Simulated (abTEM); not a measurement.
# Intensity of 110 against tilt in MnO₂

MnO₂, tetragonal, space group P4₂/mnm (No. 136), a = 4.469 Å and c = 2.896 Å. A beam of 300 keV electrons is tilted in steps through the Bragg condition of 110 (1.0 on the axis, a tilt of 3.12 mrad), in a multislice simulation (abTEM) with the atoms at rest. It is also turned 46 mrad off the zone axis [001], so that at the Bragg condition 71 % or more of the intensity stays in the row of reflections through the direct beam and 110.

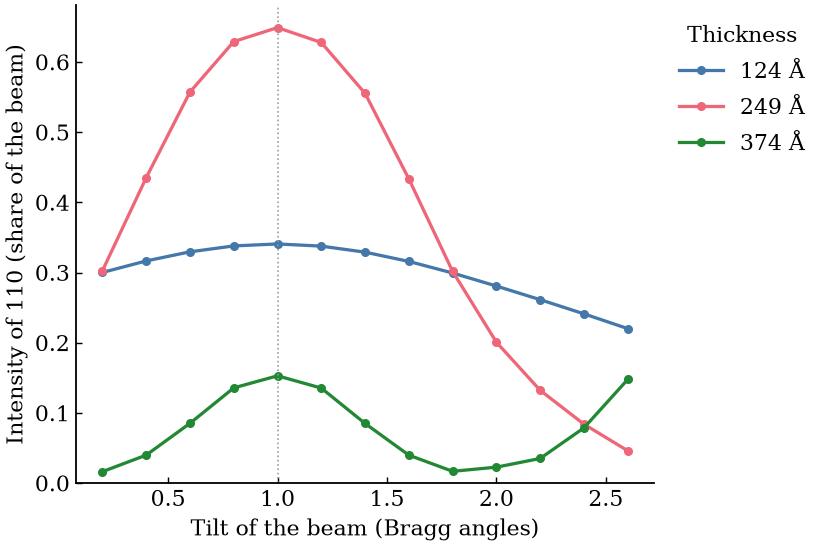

Behind 124 Å the curve is a single broad hump of 34 %. Behind 374 Å the highest value shown is 15 %, at the Bragg condition. The potential includes the change by bonding. With free atoms alone the curve for 374 Å would differ by up to 3 % of its highest value; such differences let electron diffraction measure bonding.

The run (abTEM, rocking curves, MnO2) took 13 s on 1 thread of Arm Neoverse V1, shared host.
